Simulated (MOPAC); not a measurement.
# C3H6O (propylene oxide): PM6-D3H4

Aim: the vertical ionisation energy of C3H6O (propylene oxide) at PM6-D3H4, from 2 runs. 

Program for the calculation: MOPAC 23.2.5.

12 further runs of the same task are left out: 12 set aside as unsound or not needed.

### Step 1. The structure to begin with

The species is C3H6O (10 atoms), meant as a singlet with charge 0. As SMILES, `CC1CO1`. Geometry: optimised at PM6-D3H4.

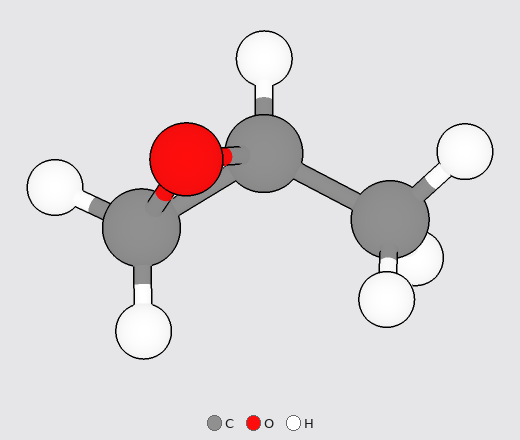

The structure, seen from a chosen angle (carbon grey, oxygen red, hydrogen white).

### Step 2. Vibrational wavenumbers at PM6-D3H4

c3h6o.mop

```
THERMO(298,398,100) FORCE SINGLET PM6-D3H4 AUX(PRECISION=6) THREADS=1

CC1CO1
C      0.220741 +1     0.407881 +1    -1.183848 +1
C      0.474393 +1    -0.246478 +1     0.144371 +1
C     -0.537434 +1    -0.159774 +1     1.258392 +1
O     -0.388475 +1    -1.384889 +1     0.471832 +1
H     -0.845507 +1     0.272787 +1    -1.486974 +1
H      0.448570 +1     1.495999 +1    -1.118959 +1
H      0.863457 +1    -0.059435 +1    -1.966364 +1
H      1.526042 +1    -0.428812 +1     0.394273 +1
H     -1.490466 +1     0.351468 +1     1.093633 +1
H     -0.215744 +1    -0.267102 +1     2.298685 +1
```

On the command line:

```
mopac c3h6o.mop
```

c3h6o.out:

```text
MOPAC v23.2.5
PM6-D3H4 CALCULATION RESULTS
[...]
           Empirical Formula: C3 H6 O  =    10 atoms
      MOLECULAR POINT GROUP   :   C1
[...]
 DIPOLE           X         Y         Z       TOTAL
 POINT-CHG.    -1.031     0.145    -2.916     3.096
 HYBRID         0.100    -0.010     0.642     0.649
 SUM           -0.931     0.134    -2.274     2.461
          GRADIENT NORM =   0.06187
[...]
          ZERO POINT ENERGY      49.172 KCAL/MOL
[...]
 FREQUENCY            96.28         C  1 -- H  6         +31.2% (588.7%)      0.0%
[...]
 FREQUENCY           340.67         C  3 -- O  4         +15.1% (136.3%)      0.0%
[...]
 FREQUENCY          2679.53         C  3 -- H 10         +47.6% ( 72.1%)     98.6%
[...]
 FREQUENCY          2721.70         C  2 -- H  8         +90.6% ( 96.4%)    100.0%
[...]
 FREQUENCY          2786.52         C  3 -- H  9         +50.6% ( 69.3%)     97.3%
[...]
 FREQUENCY          2851.57         C  1 -- H  7         +33.8% ( 54.6%)     97.6%
[...]
   TEMP. (K)   PARTITION FUNCTION   H.O.F.    ENTHALPY  HEAT CAPACITY ENTROPY
                                   KCAL/MOL   CAL/MOLE    CAL/K/MOL  CAL/K/MOL
 298.00  VIB.     0.4269D+01                  1155.2565     9.3339     6.7609
         ROT.     0.3360D+05                   888.2803     2.9808    23.6919
         INT.     0.1434D+06                  2043.5368    12.3147    30.4527
         TRA.     0.4279D+27                  1480.4672     4.9680    38.0961
         TOT.                      -13.322    3524.0040    17.2827    68.5489
 298.00  VIB.     0.4269D+01                  1155.2565     9.3339     6.7609
         ROT.     0.3360D+05                   888.2803     2.9808    23.6919
[...]
           FORCE CONSTANT IN CARTESIAN COORDINATES (Millidynes/A)
    ATOM   CHEMICAL       X               Y               Z
   NUMBER   SYMBOL  FORCE CONSTANT  FORCE CONSTANT  FORCE CONSTANT
      1       C        7.405705        6.274771        6.280795
      2       C        8.642070        7.969730        4.596151
      3       C        6.541600        8.490298        4.484046
      4       O        1.788922        2.459357        7.304050
      5       H        1.177054        2.437003        1.896598
      6       H        1.134655        0.693571        3.657100
      7       H        1.149221        3.361048        0.991337
      8       H        1.442236        3.063216        1.029825
      9       H        1.456410        3.433349        0.592796
     10       H        3.664549        0.754275        1.051800
[...]
 * JOB ENDED NORMALLY *
[...]
```

It took 0.12 s on 1 thread of AMD EPYC 9R14 (Zen 4), shared host.

### Step 3. The doublet cation: the energy at PM6-D3H4

c3h6o.mop

```
PM6-D3H4 1SCF CHARGE=1 DISP AUX(PRECISION=9) THREADS=1
C3H6O energy

C      0.220741 1     0.407881 1    -1.183848 1
C      0.474393 1    -0.246478 1     0.144371 1
C     -0.537434 1    -0.159774 1     1.258392 1
O     -0.388475 1    -1.384889 1     0.471832 1
H     -0.845507 1     0.272787 1    -1.486974 1
H      0.448570 1     1.495999 1    -1.118959 1
H      0.863457 1    -0.059435 1    -1.966364 1
H      1.526042 1    -0.428812 1     0.394273 1
H     -1.490466 1     0.351468 1     1.093633 1
H     -0.215744 1    -0.267102 1     2.298685 1
```

On the command line:

```
mopac c3h6o.mop
```

c3h6o.out:

```text
MOPAC v23.2.5
PM6-D3H4 CALCULATION RESULTS
[...]
           Empirical Formula: C3 H6 O  =    10 atoms
      MOLECULAR POINT GROUP   :   C1
[...]
     SCF FIELD WAS ACHIEVED
[...]
                              SUM =        209.07312 KCAL/MOL = FINAL HEAT OF FORMATION
          TOTAL ENERGY            =       -729.76514 EV
          ELECTRONIC ENERGY       =      -2348.28366 EV
          CORE-CORE REPULSION     =       1618.51852 EV
          COSMO AREA              =         99.24 SQUARE ANGSTROMS
          COSMO VOLUME            =         83.09 CUBIC ANGSTROMS
          IONIZATION POTENTIAL    =         17.843737 EV
          ALPHA SOMO LUMO (EV)    =        -17.981 -5.990
          BETA  SOMO LUMO (EV)    =        -17.844 -9.111
          NO. OF ALPHA ELECTRONS  =         12
          NO. OF BETA  ELECTRONS  =         11
          MOLECULAR WEIGHT        =         58.0798         POINT GROUP:  C1
[...]
                             CARTESIAN COORDINATES
   1    C        0.220741000     0.407881000    -1.183848000
   2    C        0.474393000    -0.246478000     0.144371000
   3    C       -0.537434000    -0.159774000     1.258392000
   4    O       -0.388475000    -1.384889000     0.471832000
   5    H       -0.845507000     0.272787000    -1.486974000
   6    H        0.448570000     1.495999000    -1.118959000
   7    H        0.863457000    -0.059435000    -1.966364000
   8    H        1.526042000    -0.428812000     0.394273000
   9    H       -1.490466000     0.351468000     1.093633000
  10    H       -0.215744000    -0.267102000     2.298685000
           Empirical Formula: C3 H6 O  =    10 atoms
[...]
              NET ATOMIC CHARGES AND DIPOLE CONTRIBUTIONS
  ATOM NO.   TYPE          CHARGE      No. of ELECS.   s-Pop       p-Pop
    1          C          -0.486119        4.4861     1.10042     3.38570
    2          C           0.034791        3.9652     1.14110     2.82411
    3          C          -0.213908        4.2139     1.15738     3.05653
    4          O           0.286982        5.7130     1.92781     3.78521
    5          H           0.199658        0.8003     0.80034
    6          H           0.230549        0.7695     0.76945
    7          H           0.218577        0.7814     0.78142
    8          H           0.228045        0.7720     0.77195
    9          H           0.250863        0.7491     0.74914
   10          H           0.250562        0.7494     0.74944
 DIPOLE           X         Y         Z       TOTAL
 POINT-CHG.     0.122     0.467     1.156     1.253
 HYBRID        -0.244    -0.714     0.087     0.760
 SUM           -0.121    -0.247     1.244     1.274
[...]
                    (S**2)  =    0.790079
[...]
 * JOB ENDED NORMALLY *
[...]
```

Run time: 0.04 s. Hardware: 1 thread of AMD EPYC 9R14 (Zen 4), shared host.

### Step 4. What came out

At PM6-D3H4:

| quantity | value |
| --- | --- |
| run 2, PM6-D3H4: heat of formation | -13.3 kcal/mol |
| run 2, PM6-D3H4: lowest harmonic wavenumber | 96 cm⁻¹ |
| run 2, PM6-D3H4: highest harmonic wavenumber | 2852 cm⁻¹ |
| run 2, PM6-D3H4: zero-point energy | 205.7 kJ/mol |
| doublet cation: total energy | -26.81837 Eh |
| doublet cation: HOMO energy (over α and β) | -17.84 eV |
| doublet cation: LUMO energy (over α and β) | -9.11 eV |
| doublet cation: dispersion energy | -2.32 kJ/mol |
| doublet cation: heat of formation | 209.1 kcal/mol |
| doublet cation: ⟨S²⟩ | 0.790 |
| vertical ionisation energy (to the doublet cation) | 9.644 eV |

In words: Removing an electron at fixed nuclei costs 9.64 eV (930 kJ/mol). All 24 modes (run 2, PM6-D3H4) are real, so the shape is a minimum at this level.
